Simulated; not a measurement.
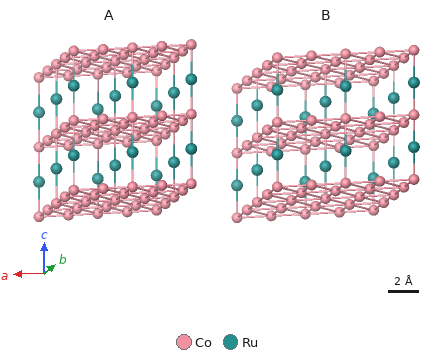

Two geometries of crystalline Co₄Ru (a generated structure, set up in P6/mmm) (coarse preliminary run), drawn at one scale. One is the start of a relaxation, the other its converged end. A ball-and-stick model of the cell of the calculation, repeated 2 × 2 × 2 with one cell outlined, seen from a free direction.

Level of theory: DFT PBE, scalar-relativistic, plane waves, PAW. Settings: plane-wave cutoff 420 eV; k-point mesh 6 × 6 × 4; occupations gaussian; smearing width 0.1 eV; collinear spin; cell and atoms relaxed; force threshold 0.04 eV/Å; at most 70 steps.

### Which one is relaxed?

Structure B is the relaxed one. The energy falls by 1220 meV per atom in 7 accepted moves (9 points after the start). All forces vanish by symmetry, so only the cell relaxes. The pressure goes from 69.47 to −0.08 GPa. The SCF was repeated twice at an unchanged geometry on a basis and grid sized afresh for the cell, which shifted the energy by 55.8 meV per atom at most. No atom moves by more than 0.005 Å relative to the cell. The drawn cell changes as follows: a = b 4.039 → 4.691 Å (+16.2 %), c 4.781 → 4.439 Å (−7.2 %); the volume changes by +25.3 %. Near-neighbour distances that change, for instance: Co–Co 2.019 → 2.345 Å, Co–Ru 2.390 → 2.219 Å. The space group stays P6/mmm (No. 191). The program noted that the starting moments weren't kept. The run may lie on a higher electronic state than the lowest, so the end point isn't shown to be the ground-state structure. Cost: 17 min on 1 thread of Intel(R) Xeon(R) Processor @ 2.50GHz (Skylake/Cascade Lake), on a shared host, peak memory 1.2 GiB.
